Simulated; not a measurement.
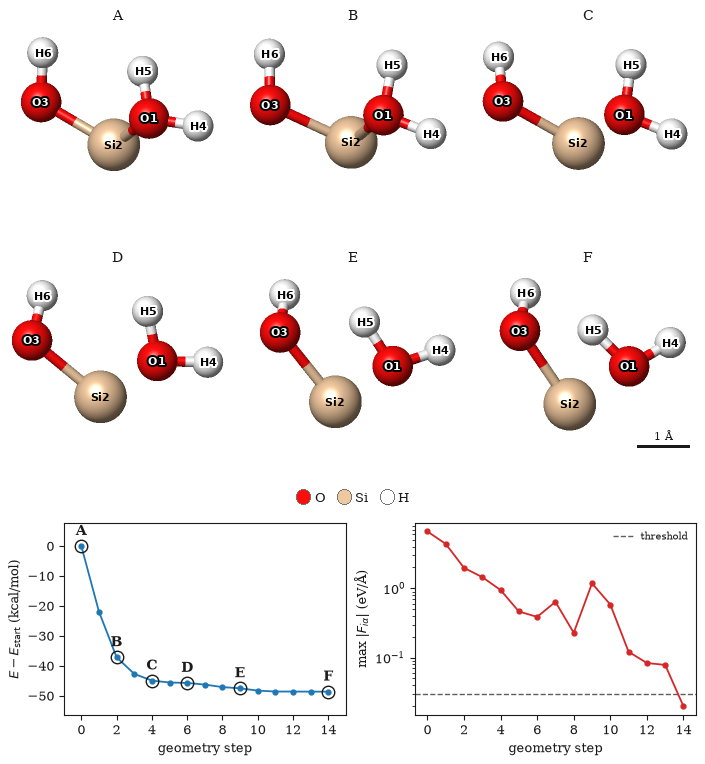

Frames of a relaxation of SiH₃O₂ (multiplicity 2), marked on the history of the run. A ball-and-stick model, seen at a tilt.

It is one of the separated reactants of a reaction.

Level of theory: UKS PBE-D4/def2-SVP.

The input:
```yaml
crystal:
  periodic: [false, false, false]
  atoms:
    - {symbol: O, position_ang: [-1.186192, -0.443353, -0.202504]}
    - {symbol: Si, position_ang: [0.358939, 0.083273, -0.457085]}
    - {symbol: O, position_ang: [1.071045, 0.255000, 1.010865]}
    - {symbol: H, position_ang: [-1.625271, -0.879016, -0.934745]}
    - {symbol: H, position_ang: [-0.818057, -1.131763, 0.373229]}
    - {symbol: H, position_ang: [0.987675, -0.475169, 1.627238]}
basis:
  gaussian: {orbitals: def2-SVP}
magnetization: {spin_polarized: true, initial_magnetization: 1}
hamiltonian: {xc: pbe, dispersion: d4}
relax: {f_tol: 0.03, max_steps: 250}
```

Run as
```bash
dft run in.yaml --threads 2 --pin off --events-out ev --progress --plain --max-ram 4352MiB
```

What happens along the run?

Answer. Over 14 geometry steps the energy falls by 48.6 kcal/mol. Largest force component: 6.6 eV/Å at the start, 0.02 eV/Å at the end. H5 moves most after the best rigid fit: 0.68 Å. By element the largest moves are H 0.68 Å, Si 0.48 Å, O 0.48 Å. Some distances before and after: O1–Si2 1.652 → 2.216 Å, Si2–H5 1.884 → 2.330 Å, Si2–O3 1.641 → 1.755 Å, O1–H5 0.970 → 0.993 Å. Bonds break: O1–Si2 (1.65 → 2.22 Å). Bond angles that change, for instance: Si2–O3–H6 117.2° → 113.2°, H4–O1–H5 107.7° → 104.5°. From step 0 to 2: Si and H atoms move most (0.30 Å), energy −37.1 kcal/mol. From step 2 to 4: H atoms move most (0.28 Å), energy −7.79 kcal/mol. From step 4 to 6: H4 moves most (0.36 Å), energy −0.78 kcal/mol. From step 6 to 9: H5 moves most (0.38 Å), energy −1.79 kcal/mol. From step 9 to 14: H5 moves most (0.18 Å), energy −1.12 kcal/mol.

The run behind this (6 atoms in its input) needed 18 s (wall time) on 2 threads of Intel Xeon Platinum 8375C. The host was shared with other jobs. The program was a development build.
